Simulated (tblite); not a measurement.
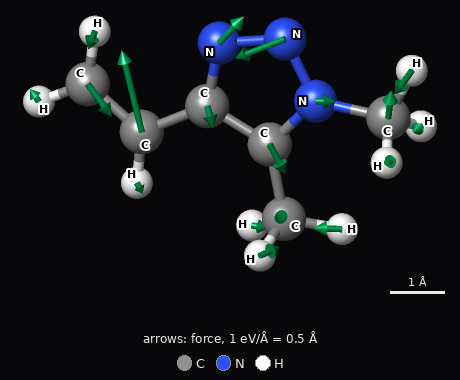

Starting geometry of C$_{6}$H$_{9}$N$_{3}$ with the computed forces as green arrows. Style: ball-and-stick. Shown from a free direction.

All numbers below come from GFN2-xTB geometry optimisation, gas phase (tblite). 

Q: Is this structure relaxed? If not, where do the atoms go?

A: It isn't relaxed: the largest force vector, on a C atom, is 3.28 eV/Å. The final displacements have little in common with the starting forces (cosine between the two patterns 0.20). The energy falls by 10.1 kcal/mol in 96 geometry steps. The largest move after the best rigid fit is that of an H atom, 0.79 Å. Largest moves by element: H 0.79 Å, C 0.15 Å, N 0.07 Å. Near-neighbour distances that change, for instance: C–H 1.135 → 1.088 Å, N–N 1.318 → 1.274 Å, C–C 1.357 → 1.327 Å, C–C 1.506 → 1.481 Å. Bond angles that change, for instance: C–C–C 114.2° → 123.2°, C–C–H 123.5° → 115.6°, H–C–H 115.4° → 109.0°. Among other motions, torsion angles change about C–C by about 35°.
